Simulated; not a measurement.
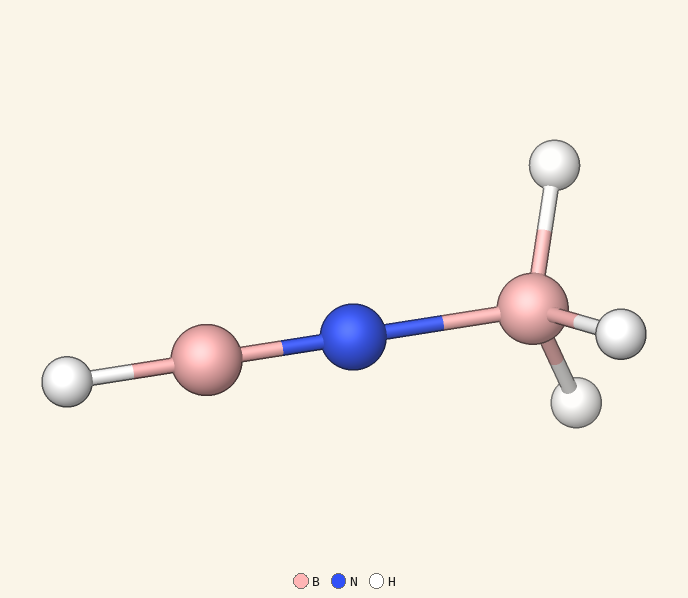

A ball-and-stick model of a molecule. Every bond is drawn as one stick, whatever its order.

Charge −1, singlet. The computed structure is the end point of a PBE0-D4/def2-TZVPD optimisation. No frequency run is at hand to confirm it as a minimum.

Give the formula.

B₂H₄N⁻, 7 atoms: 2 boron, 4 hydrogen and 1 nitrogen.

How many bonds of each kind are drawn?

4 B–H, 2 B–N. Sticks follow a distance rule.

What is the point group of this geometry?

C3v.

Timing: the PBE0-D4/def2-TZVPD run behind this (7 atoms in its input) needed 11 s of wall time on 2 threads of Arm Neoverse V2. The host was shared with other jobs. The program was a development build.
